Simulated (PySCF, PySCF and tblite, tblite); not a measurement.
# C₄H₆O₂: telling isomers apart by computed NMR, part 2 of 4

PySCF and tblite. Atoms count from 0. The steps go on from the part before.

## (7) Shieldings, isomer A, conformer 4: PBE0/pcSseg-1

Job settings and geometry (Å):

```
{"job": {"xc": "PBE0", "basis": "pcSseg-1", "kind": "nmr", "pop": false}, "charge": 0, "multiplicity": 1}
C      1.647795    -0.391041     0.146055
O      1.192797     0.936793     0.299151
C     -0.093315     1.257133     0.185935
C     -1.217505     0.561874    -0.069404
C     -1.451068    -0.846006    -0.322019
O     -2.550991    -1.303381    -0.536744
H      1.431190    -0.770242    -0.855927
H      2.726903    -0.349153     0.291431
H      1.205879    -1.049388     0.898311
H     -0.184380     2.327506     0.345732
H     -2.129261     1.144416    -0.094638
H     -0.576846    -1.519195    -0.313910
```

What it wrote:

```text
coarse grid: 10240 points
cycle   1  E = -305.8489706374  dE =  9.551e-01  |g| = 8.577e-01  |ddm| = 3.047e+00
cycle   2  E = -305.3432837608  dE =  5.057e-01  |g| = 1.772e+00  |ddm| = 3.111e+00
cycle   3  E = -305.9879391117  dE = -6.447e-01  |g| = 2.048e-01  |ddm| = 2.547e+00
cycle   4  E = -305.9946919819  dE = -6.753e-03  |g| = 1.127e-01  |ddm| = 2.487e-01
cycle   5  E = -305.9967539031  dE = -2.062e-03  |g| = 2.998e-02  |ddm| = 9.088e-02
cycle   6  E = -305.9969288053  dE = -1.749e-04  |g| = 1.057e-02  |ddm| = 2.882e-02
cycle   7  E = -305.9969537476  dE = -2.494e-05  |g| = 3.191e-03  |ddm| = 1.078e-02
cycle   8  E = -305.9969556836  dE = -1.936e-06  |g| = 1.081e-03  |ddm| = 2.712e-03
final grid: 99480 points
cycle   9  E = -306.0541112933  dE = -1.362e-05  |g| = 1.400e-02  |ddm| = 2.571e-02
cycle  10  E = -306.0540241521  dE =  8.714e-05  |g| = 2.573e-02  |ddm| = 2.894e-02
cycle  11  E = -306.0541464100  dE = -1.223e-04  |g| = 2.873e-03  |ddm| = 2.163e-02
cycle  12  E = -306.0541479745  dE = -1.564e-06  |g| = 4.727e-04  |ddm| = 2.200e-03
cycle  13  E = -306.0541480084  dE = -3.393e-08  |g| = 1.902e-04  |ddm| = 4.884e-04
cycle  14  E = -306.0541480158  dE = -7.410e-09  |g| = 5.909e-05  |ddm| = 2.257e-04
cycle  15  E = -306.0541480167  dE = -8.562e-10  |g| = 1.726e-05  |ddm| = 6.512e-05
converged SCF energy = -306.0541480167

GIAO shielding tensors (ppm)
atom      isotropic    diamagn.    paramagn.     s11        s22        s33       span
  0 C      123.355     247.997    -124.642     98.968     99.515    171.581     72.613
  1 O      177.594     394.087    -216.493     29.109    191.822    311.849    282.740
  2 C       22.742     249.170    -226.428    -83.958     44.925    107.259    191.217
  3 C       71.033     259.064    -188.031    -15.364     98.667    129.796    145.160
  4 C       -1.801     248.620    -250.421    -92.345    -15.448    102.390    194.735
  5 O     -343.574     396.600    -740.174   -982.524   -404.228    356.030   1338.554
  6 H       27.654      30.645      -2.991     25.269     25.307     32.386      7.117
  7 H       27.186      28.347      -1.161     23.407     26.031     32.121      8.714
  8 H       27.655      30.655      -3.000     25.268     25.306     32.391      7.124
  9 H       24.810      29.096      -4.286     21.130     24.740     28.560      7.430
 10 H       26.226      31.227      -5.000     24.666     25.287     28.727      4.061
 11 H       21.460      31.005      -9.545     18.867     21.095     24.417      5.550
```

It took 8.2 s on 1 thread of Arm Neoverse V2, shared host.

Key values: HOMO -7.23 eV, LUMO -1.34 eV; dipole 3.85 D.

## (8) Boltzmann average, isomer A: properties at PBE0/pcSseg-1

Job settings and geometry (Å):

```
{"job": {"study": "conf", "smiles": "CO/C=C\\C=O", "search": {"seed": 3662, "n_embed": 90, "ff_keep": 18, "window": 2.5, "nmax": 6, "temps": [250, 298.15, 350], "t_ref": 298.15, "order": 0.0005}, "level": {"nmr": {"xc": "PBE0", "basis": "pcSseg-1"}}, "kind": "conf"}, "charge": 0, "multiplicity": 1}
C     -2.030430     0.535036    -0.155045
O     -0.625602     0.553373    -0.292929
C     -0.006963    -0.633010    -0.295795
C      1.324689    -0.771909    -0.398718
C      2.238355     0.348997    -0.511198
O      3.439193     0.257156    -0.607279
H     -2.357490     1.570795    -0.220123
H     -2.499882    -0.046110    -0.954258
H     -2.325733     0.120790     0.813665
H     -0.645894    -1.509179    -0.211280
H      1.752926    -1.761831    -0.399084
H      1.738031     1.335207    -0.501250
```

What it wrote:

```text
conformer  sym    E(xTB)   E(DFT)   G(298.15 K)  weight  dipole/D
    1     Cs      0.000    0.000    0.000   0.9536    5.957
    2     C1      0.521    1.778    2.224   0.0223    2.190
    3     Cs      2.137    2.751    2.589   0.0121    4.551
    4     Cs      1.566    1.852    2.593   0.0120    3.851

mean shielding (ppm) by class
class atoms           250 K   298.15 K      350 K
  0 C  0            125.602    125.561    125.505
  1 O  1            223.029     221.83    220.178
  2 C  2              17.82     17.913     18.042
  3 C  3              70.88     70.992     71.149
  4 C  4             -3.375     -3.357     -3.329
  5 O  5            -341.64   -341.658   -341.689
  6 H  6,7,8         27.759     27.753     27.744
  7 H  9             24.805     24.813     24.824
  8 H  10            26.486     26.483     26.479
  9 H  11            21.354     21.368     21.388
```

The search (ETKDG and KDG, MMFF94s, GFN2-xTB) embedded 90 structures, kept 4 distinct ones after the force field and 4 after xTB; 4 were carried on (window 2.5 kcal/mol at the search's own energies). Energies: PBE0/pcSseg-1 with D3(BJ).

Conformer by conformer (298 K):

```
no.  group  mirror pair  ΔE xTB  ΔE DFT    ΔG  weight (%)  μ (D)  C0–O1–C2–C3 (°)  C2–C3–C4–O5 (°)      A, B, C (GHz)
  1     Cs           no    0.00    0.00  0.00        95.4   5.96             -179             -180  15.38, 1.61, 1.47
  2     C1          yes    0.52    1.78  2.22         2.2   2.19               -7              -23   5.87, 3.16, 2.15
  3     Cs           no    2.14    2.75  2.59         1.2   4.55              180                0   8.42, 2.31, 1.83
  4     Cs           no    1.57    1.85  2.59         1.2   3.85                0             -180   8.39, 2.08, 1.69
```

Energies in kcal/mol. ΔG holds xTB vibrations and rotation, symmetry numbers and mirror pairs.

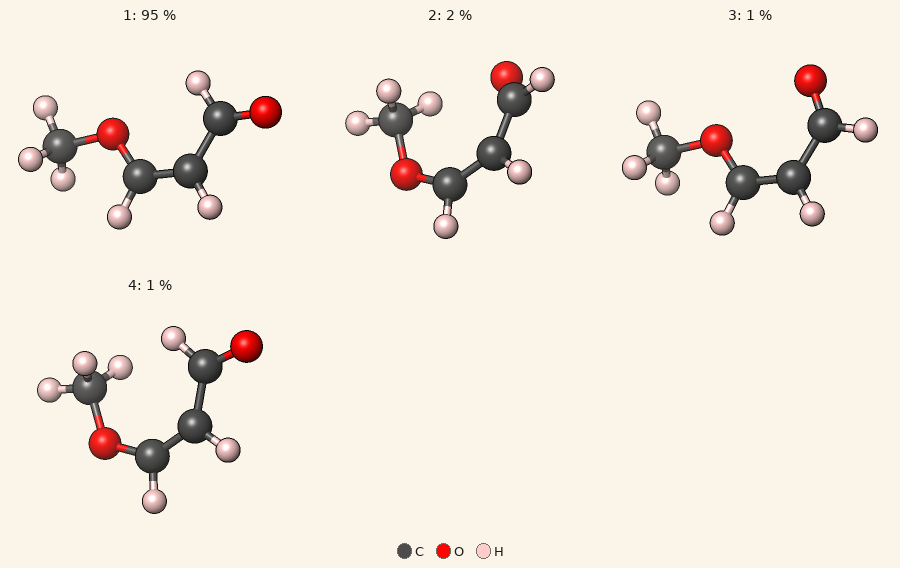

The conformers with their weights.

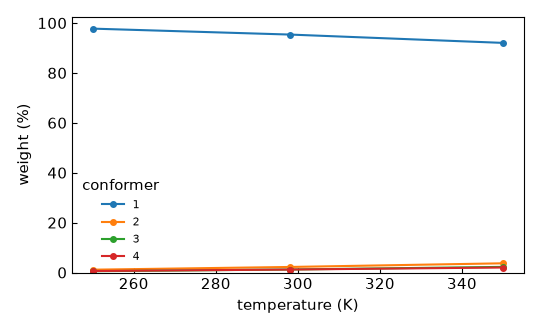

Weights against temperature.

How the weights hang on the way they are made:

```
                                  scheme    1   2   3   4  mean μ (D)
                         DFT free energy   95   2   1   1        5.83
            DFT energy, symmetry counted   87   9   1   4        5.54
                        DFT energy alone   91   5   1   4        5.69
            xTB energy, symmetry counted   52  43   1   4        4.24
                         xTB free energy   80  16   3   2        5.29
                   lowest conformer only  100   0   0   0        5.96
                           equal weights   25  25  25  25        4.14
conformers found from three starts alone   99   0   1   0        5.94
```

Shifts against references run at the same level (¹H TMS 31.72, ¹³C TMS 186.9, ¹⁷O H2O 336.1 ppm of shielding), by class of atoms, at 298 K:

```
     atoms                                                  environment  no. 1  no. 2  no. 3  average
        C4                                     aldehyde carbonyl carbon  190.3  190.9  188.1    190.3
        C2                                 alkene carbon bearing oxygen  169.2  165.9  165.3    169.0
        C3                β carbon of an enol-ether or enamine type C=C  116.2  109.2  111.1    115.9
        C0                                    methyl carbon bonded to O   61.3   63.9   61.1     61.4
       H11                      hydrogen on an aldehyde carbonyl carbon  10.38   9.55   9.73    10.35
        H9                  hydrogen on an alkene carbon bearing oxygen   6.92   6.54   6.39     6.90
       H10  hydrogen on a β carbon of an enol-ether or enamine type C=C   5.23   5.27   5.34     5.23
H6, H7, H8                      hydrogen on a methyl carbon bonded to O   3.95   4.39   3.94     3.96
        O5                                              aldehyde oxygen  677.7  674.9  683.1    677.7
        O1                                                 ether oxygen  111.9  175.3  144.6    114.2
```

Effective distances for nuclear Overhauser effects, ⟨r⁻⁶⟩^(−1/6) over all pairs of two classes (Å): H9···H10 2.42; H6···H9 2.67; H10···H11 3.03; H9···H11 3.74; H6···H11 4.06.

## (9) GFN2-xTB relaxation, isomer B, conformer 1

Job settings and geometry (Å):

```
{"job": {"xc": "GFN2-xTB", "basis": "xTB", "kind": "relax"}, "charge": 0, "multiplicity": 1}
C     -1.889400     0.497600     0.526600
O     -1.219100    -0.726900     0.726800
C      0.082600    -0.820300     0.284000
C      0.802100     0.119800    -0.357700
C      2.184000    -0.207800    -0.744900
O      2.877800     0.617300    -1.332800
H     -2.903300     0.405900     0.942400
H     -1.386400     1.325600     1.051700
H     -1.990100     0.713600    -0.540300
H      0.445600    -1.809200     0.519200
H      0.450500     1.103800    -0.596000
H      2.547000    -1.220100    -0.505000
```

What it wrote:

```text
step      E/eV     max force
  0    -536.06462    1.946
  1    -536.12911    1.801
  2    -536.15368    0.461
  3    -536.16300    0.235
  4    -536.16883    0.171
  5    -536.17090    0.120
  6    -536.17216    0.101
  7    -536.17328    0.111
  8    -536.17410    0.080
  9    -536.17464    0.060
 10    -536.17499    0.044
 11    -536.17517    0.034
 12    -536.17517    0.034
 13    -536.17523    0.026
 14    -536.17535    0.032
 15    -536.17539    0.034
 16    -536.17545    0.025
 17    -536.17552    0.024
 18    -536.17557    0.023
 19    -536.17561    0.019
 20    -536.17564    0.016
 21    -536.17567    0.013
 22    -536.17569    0.013
 23    -536.17571    0.010
 24    -536.17572    0.008
 25    -536.17572    0.006
 26    -536.17572    0.004
```

Relaxing gained 0.111 eV and moved the atoms by 0.03 Å on average (rms).

GFN2-xTB relaxation, isomer B, conformer 2:

Job settings and geometry (Å):

```
{"job": {"xc": "GFN2-xTB", "basis": "xTB", "kind": "relax"}, "charge": 0, "multiplicity": 1}
C     -2.001800    -0.246700    -0.264100
O     -0.987800    -1.222800    -0.311100
C      0.312300    -0.803700    -0.108400
C      0.753500     0.448700     0.102400
C      2.204500     0.670500     0.296400
O      3.044000    -0.213900     0.243900
H     -2.966100    -0.744800    -0.434600
H     -2.044200     0.246400     0.721600
H     -1.868100     0.492700    -1.057500
H      0.963500    -1.659900    -0.163900
H      0.115800     1.310600     0.170500
H      2.475500     1.722300     0.468800
```

What it wrote:

```text
step      E/eV     max force
  0    -536.08490    1.859
  1    -536.14449    1.199
  2    -536.15672    0.517
  3    -536.16454    0.236
  4    -536.16947    0.180
  5    -536.17186    0.190
  6    -536.17388    0.119
  7    -536.17494    0.073
  8    -536.17539    0.051
  9    -536.17559    0.050
 10    -536.17574    0.039
 11    -536.17574    0.039
 12    -536.17580    0.030
 13    -536.17586    0.019
 14    -536.17588    0.018
 15    -536.17594    0.021
 16    -536.17597    0.017
 17    -536.17600    0.016
 18    -536.17602    0.016
 19    -536.17604    0.016
 20    -536.17606    0.010
 21    -536.17607    0.006
 22    -536.17607    0.006
 23    -536.17608    0.006
 24    -536.17608    0.005
 25    -536.17608    0.005
 26    -536.17608    0.004
```

Relaxing gained 0.091 eV and moved the atoms by 0.03 Å on average (rms).

**GFN2-xTB relaxation, isomer B, conformer 3**

Job settings and geometry (Å):

```
{"job": {"xc": "GFN2-xTB", "basis": "xTB", "kind": "relax"}, "charge": 0, "multiplicity": 1}
C     -2.220200     0.248400     0.435000
O     -1.163600    -0.652400     0.174800
C      0.070500    -0.038400     0.176200
C      1.186500    -0.709800    -0.054900
C      2.488300    -0.022300    -0.046000
O      2.612200     1.181800     0.131400
H     -3.163300    -0.312800     0.426200
H     -2.110900     0.725400     1.423600
H     -2.278600     1.010600    -0.347400
H      0.044500     1.033200     0.355700
H      1.183400    -1.786200    -0.224900
H      3.352400    -0.678200    -0.241900
```

What it wrote:

```text
step      E/eV     max force
  0    -536.01668    2.079
  1    -536.06162    1.404
  2    -536.08755    0.367
  3    -536.09266    0.329
  4    -536.09690    0.196
  5    -536.10066    0.183
  6    -536.10267    0.157
  7    -536.10501    0.117
  8    -536.10601    0.105
  9    -536.10710    0.116
 10    -536.10801    0.084
 11    -536.10873    0.072
 12    -536.10914    0.061
 13    -536.10942    0.052
 14    -536.10963    0.041
 15    -536.10976    0.029
 16    -536.10976    0.029
 17    -536.10980    0.023
 18    -536.10987    0.017
 19    -536.10989    0.017
 20    -536.10993    0.017
 21    -536.10995    0.016
 22    -536.10997    0.016
 23    -536.10999    0.017
 24    -536.11002    0.019
 25    -536.11006    0.021
 26    -536.11011    0.023
 27    -536.11016    0.020
 28    -536.11021    0.017
 29    -536.11023    0.016
 30    -536.11025    0.012
 31    -536.11027    0.011
 32    -536.11028    0.006
 33    -536.11029    0.004
```

Gain 0.094 eV; displacement 0.04 Å root mean square.

## (10) GFN2-xTB relaxation, isomer B, conformer 4

Job settings and geometry (Å):

```
{"job": {"xc": "GFN2-xTB", "basis": "xTB", "kind": "relax"}, "charge": 0, "multiplicity": 1}
C     -2.244600     0.107700     0.187700
O     -1.111800    -0.731800     0.149200
C      0.072000    -0.042600     0.015700
C      1.244500    -0.611100     0.221300
C      2.487400     0.148500     0.060600
O      3.581600    -0.354500     0.248900
H     -2.370100     0.639800    -0.768600
H     -3.129100    -0.511800     0.350700
H     -2.181300     0.823400     1.015900
H     -0.056600     0.989200    -0.298600
H      1.337500    -1.654100     0.535300
H      2.371800     1.196700    -0.263400
```

What it wrote:

```text
step      E/eV     max force
  0    -535.97421    2.077
  1    -536.01073    1.321
  2    -536.03548    0.347
  3    -536.04075    0.360
  4    -536.04567    0.185
  5    -536.04898    0.128
  6    -536.05062    0.134
  7    -536.05401    0.196
  8    -536.05641    0.166
  9    -536.05908    0.142
 10    -536.06088    0.103
 11    -536.06203    0.075
 12    -536.06272    0.068
 13    -536.06332    0.071
 14    -536.06379    0.052
 15    -536.06419    0.051
 16    -536.06459    0.060
 17    -536.06505    0.077
 18    -536.06561    0.078
 19    -536.06627    0.071
 20    -536.06704    0.078
 21    -536.06797    0.098
 22    -536.06895    0.093
 23    -536.06971    0.075
 24    -536.07020    0.051
 25    -536.07054    0.052
 26    -536.07081    0.051
 27    -536.07101    0.034
 28    -536.07101    0.034
 29    -536.07108    0.027
 30    -536.07121    0.029
 31    -536.07126    0.033
 32    -536.07143    0.054
 33    -536.07156    0.048
 34    -536.07164    0.027
 35    -536.07172    0.031
 36    -536.07184    0.046
 37    -536.07194    0.043
 38    -536.07201    0.021
 39    -536.07206    0.026
 40    -536.07213    0.030
 41    -536.07223    0.047
 42    -536.07234    0.043
 43    -536.07241    0.023
 44    -536.07247    0.026
 45    -536.07253    0.027
 46    -536.07258    0.029
 47    -536.07262    0.017
 48    -536.07264    0.013
 49    -536.07266    0.015
 50    -536.07268    0.020
 51    -536.07270    0.020
 52    -536.07273    0.013
 53    -536.07275    0.018
 54    -536.07278    0.022
 55    -536.07282    0.026
 56    -536.07286    0.020
 57    -536.07288    0.010
 58    -536.07288    0.010
 59    -536.07289    0.009
 60    -536.07290    0.010
 61    -536.07291    0.008
 62    -536.07292    0.009
 63    -536.07292    0.009
 64    -536.07293    0.011
 65    -536.07295    0.014
 66    -536.07297    0.012
 67    -536.07299    0.011
 68    -536.07300    0.008
 69    -536.07300    0.005
 70    -536.07300    0.004
```

Gain 0.099 eV; displacement 0.11 Å root mean square.

## (11) Shieldings, isomer B, conformer 1: PBE0/pcSseg-1

Job settings and geometry (Å):

```
{"job": {"xc": "PBE0", "basis": "pcSseg-1", "kind": "nmr", "pop": false}, "charge": 0, "multiplicity": 1}
C     -1.883387     0.503036     0.521435
O     -1.196674    -0.716668     0.724549
C      0.055766    -0.814467     0.286528
C      0.801148     0.104442    -0.346688
C      2.160373    -0.180859    -0.753275
O      2.892051     0.590654    -1.325439
H     -2.874349     0.364563     0.948834
H     -1.375055     1.327353     1.028251
H     -1.969908     0.731023    -0.544063
H      0.457679    -1.796802     0.508461
H      0.430663     1.090314    -0.582407
H      2.502890    -1.203275    -0.492213
```

What it wrote:

```text
coarse grid: 10240 points
cycle   1  E = -305.8599019756  dE =  9.571e-01  |g| = 8.524e-01  |ddm| = 3.037e+00
cycle   2  E = -305.3486322599  dE =  5.113e-01  |g| = 1.781e+00  |ddm| = 3.280e+00
cycle   3  E = -305.9973061194  dE = -6.487e-01  |g| = 2.037e-01  |ddm| = 2.698e+00
cycle   4  E = -306.0039909402  dE = -6.685e-03  |g| = 1.120e-01  |ddm| = 2.418e-01
cycle   5  E = -306.0060233133  dE = -2.032e-03  |g| = 3.038e-02  |ddm| = 8.910e-02
cycle   6  E = -306.0061996571  dE = -1.763e-04  |g| = 1.054e-02  |ddm| = 2.893e-02
cycle   7  E = -306.0062250411  dE = -2.538e-05  |g| = 3.093e-03  |ddm| = 1.100e-02
cycle   8  E = -306.0062268605  dE = -1.819e-06  |g| = 1.024e-03  |ddm| = 2.876e-03
final grid: 99480 points
cycle   9  E = -306.0635354797  dE = -1.788e-05  |g| = 1.437e-02  |ddm| = 3.193e-02
cycle  10  E = -306.0634424617  dE =  9.302e-05  |g| = 2.655e-02  |ddm| = 3.063e-02
cycle  11  E = -306.0635729380  dE = -1.305e-04  |g| = 2.808e-03  |ddm| = 2.288e-02
cycle  12  E = -306.0635744351  dE = -1.497e-06  |g| = 4.896e-04  |ddm| = 2.267e-03
cycle  13  E = -306.0635744708  dE = -3.573e-08  |g| = 2.018e-04  |ddm| = 4.853e-04
cycle  14  E = -306.0635744790  dE = -8.145e-09  |g| = 6.128e-05  |ddm| = 2.413e-04
cycle  15  E = -306.0635744799  dE = -9.262e-10  |g| = 1.786e-05  |ddm| = 7.036e-05
converged SCF energy = -306.0635744799

GIAO shielding tensors (ppm)
atom      isotropic    diamagn.    paramagn.     s11        s22        s33       span
  0 C      129.603     247.574    -117.971     99.355    110.203    179.249     79.894
  1 O      193.319     394.342    -201.023     64.449    185.860    329.647    265.198
  2 C        9.965     253.121    -243.156    -93.447     18.154    105.187    198.635
  3 C       73.648     260.207    -186.559      7.068     62.779    151.097    144.030
  4 C       -4.309     246.102    -250.411    -95.874     -9.605     92.551    188.425
  5 O     -322.563     396.149    -718.712   -935.261   -396.476    364.047   1299.308
  6 H       27.422      28.157      -0.736     23.614     26.213     32.437      8.823
  7 H       28.054      30.457      -2.403     25.170     25.892     33.099      7.928
  8 H       28.052      30.456      -2.404     25.161     25.903     33.092      7.931
  9 H       24.443      30.873      -6.430     22.343     24.092     26.894      4.551
 10 H       26.336      34.363      -8.027     23.604     24.773     30.631      7.027
 11 H       22.120      27.682      -5.561     20.574     21.253     24.534      3.960
```

Run time: 8.2 s. Hardware: 1 thread of Arm Neoverse V2, shared host.

In short: HOMO -7.21 eV, LUMO -1.19 eV; dipole 4.12 D.

## (12) Shieldings, isomer B, conformer 2: PBE0/pcSseg-1

Job settings and geometry (Å):

```
{"job": {"xc": "PBE0", "basis": "pcSseg-1", "kind": "nmr", "pop": false}, "charge": 0, "multiplicity": 1}
C     -1.998265    -0.236734    -0.262667
O     -0.968826    -1.205793    -0.297975
C      0.281527    -0.800430    -0.114653
C      0.753204     0.438663     0.109794
C      2.178128     0.644667     0.283308
O      3.027428    -0.214826     0.245731
H     -2.927361    -0.776886    -0.432902
H     -2.034667     0.260564     0.710279
H     -1.858696     0.511738    -1.047239
H      0.977915    -1.629873    -0.162663
H      0.115580     1.306038     0.168869
H      2.455231     1.702187     0.464105
```

What it wrote:

```text
coarse grid: 10240 points
cycle   1  E = -305.8619210081  dE =  9.543e-01  |g| = 8.488e-01  |ddm| = 3.031e+00
cycle   2  E = -305.3953907154  dE =  4.665e-01  |g| = 1.730e+00  |ddm| = 3.107e+00
cycle   3  E = -305.9970697157  dE = -6.017e-01  |g| = 1.954e-01  |ddm| = 2.513e+00
cycle   4  E = -306.0035852496  dE = -6.516e-03  |g| = 9.520e-02  |ddm| = 2.159e-01
cycle   5  E = -306.0051336633  dE = -1.548e-03  |g| = 2.178e-02  |ddm| = 6.865e-02
cycle   6  E = -306.0052212781  dE = -8.761e-05  |g| = 8.098e-03  |ddm| = 2.005e-02
cycle   7  E = -306.0052335938  dE = -1.232e-05  |g| = 2.797e-03  |ddm| = 8.110e-03
cycle   8  E = -306.0052352760  dE = -1.682e-06  |g| = 9.860e-04  |ddm| = 2.938e-03
final grid: 99480 points
cycle   9  E = -306.0622712462  dE = -1.751e-05  |g| = 1.404e-02  |ddm| = 2.995e-02
cycle  10  E = -306.0621857812  dE =  8.547e-05  |g| = 2.569e-02  |ddm| = 2.951e-02
cycle  11  E = -306.0623066232  dE = -1.208e-04  |g| = 2.776e-03  |ddm| = 2.191e-02
cycle  12  E = -306.0623081900  dE = -1.567e-06  |g| = 4.002e-04  |ddm| = 2.365e-03
cycle  13  E = -306.0623082147  dE = -2.474e-08  |g| = 1.671e-04  |ddm| = 3.695e-04
cycle  14  E = -306.0623082197  dE = -4.923e-09  |g| = 5.412e-05  |ddm| = 1.812e-04
cycle  15  E = -306.0623082203  dE = -6.434e-10  |g| = 1.795e-05  |ddm| = 6.322e-05
converged SCF energy = -306.0623082203

GIAO shielding tensors (ppm)
atom      isotropic    diamagn.    paramagn.     s11        s22        s33       span
  0 C      129.926     247.620    -117.694     99.354    110.348    180.076     80.722
  1 O      195.247     394.662    -199.415     65.649    183.545    336.547    270.898
  2 C       15.557     253.317    -237.760    -84.647     20.820    110.497    195.144
  3 C       82.078     262.570    -180.493     -3.575     94.871    154.936    158.511
  4 C       -3.036     243.253    -246.289    -98.030    -12.233    101.153    199.182
  5 O     -275.350     400.617    -675.967   -839.497   -380.452    393.898   1233.395
  6 H       27.472      28.224      -0.752     23.622     26.215     32.577      8.955
  7 H       28.104      30.625      -2.521     25.360     25.851     33.101      7.741
  8 H       28.104      30.556      -2.453     25.359     25.851     33.102      7.744
  9 H       23.698      30.926      -7.227     20.439     23.935     26.721      6.281
 10 H       26.496      34.984      -8.487     22.580     25.804     31.105      8.525
 11 H       21.980      26.551      -4.571     20.015     21.658     24.267      4.252
```

It took 8.1 s on 1 thread of Arm Neoverse V2, shared host.

This run: HOMO -7.19 eV, LUMO -1.33 eV; dipole 4.55 D.

(Part 2 of 4 ends here.)
